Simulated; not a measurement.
**Single-point calculation, with input and output: C₆Si₄**

The run: single-point calculation of C₆Si₄, multiplicity 2. Method and program: UKS r2SCANh-d3bjatm/6-31G.

The geometry comes from this level: PBE-D4/def2-SVP.

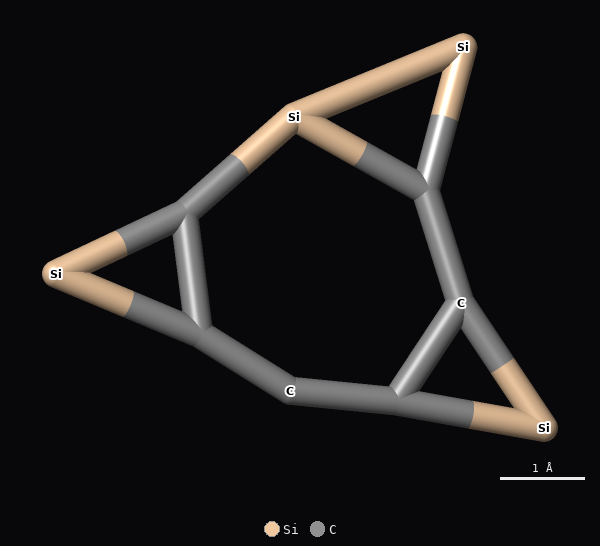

Figure 1. The structure as given in the input (stick view, seen at a tilt). Bond lengths as drawn: C–C 1.32 to 1.47 Å, C–Si 1.79 to 1.92 Å and Si–Si 2.33 Å.

The input
```yaml
crystal:
  periodic: [false, false, false]
  atoms:
    - {symbol: Si, position_ang: [-1.464716, -2.650993, -1.111522]}
    - {symbol: Si, position_ang: [-1.579487, 1.951303, -2.041456]}
    - {symbol: Si, position_ang: [0.012082, 1.869405, -0.341725]}
    - {symbol: Si, position_ang: [2.335516, 1.091268, 2.314329]}
    - {symbol: C, position_ang: [1.136499, 1.238305, 0.988310]}
    - {symbol: C, position_ang: [0.580855, -1.184327, 0.859614]}
    - {symbol: C, position_ang: [-1.023903, -0.904143, -0.941983]}
    - {symbol: C, position_ang: [-0.281490, -1.738315, 0.021327]}
    - {symbol: C, position_ang: [-0.956332, 0.498533, -1.123153]}
    - {symbol: C, position_ang: [1.240975, -0.171047, 1.376280]}
basis:
  gaussian: {orbitals: 6-31G, nuclear_model: gaussian}
magnetization: {spin_polarized: true, initial_magnetization: 1}
hamiltonian: {xc: {name: r2SCANh}, dispersion: d3bjatm}
```

Hardware: 4 threads of Arm Neoverse V2, 23 GiB of memory available, shared host.

Launch command:
```bash
dft run in.yaml --threads 4 --pin off --events-out ev --progress --plain --max-ram 4787MiB
```

The program's output
```
Error: a molecule whose nuclei and cores have a total charge of 92 cannot have a net charge of 0 together with 1 unpaired electrons
```

What the run reported

```csv
quantity,value
outcome,refused by the program
```

What went wrong

A setting was made wrong on purpose: the charge and multiplicity don't fit the number of electrons. The program refused the input: “a molecule whose nuclei and cores have a total charge of 92 cannot have a net charge of 0 together with 1 unpaired electrons”

The run behind this (10 atoms in its input) lasted 0.05 s of wall time on 4 threads of Arm Neoverse V2. The machine was shared, and the program was a development build.
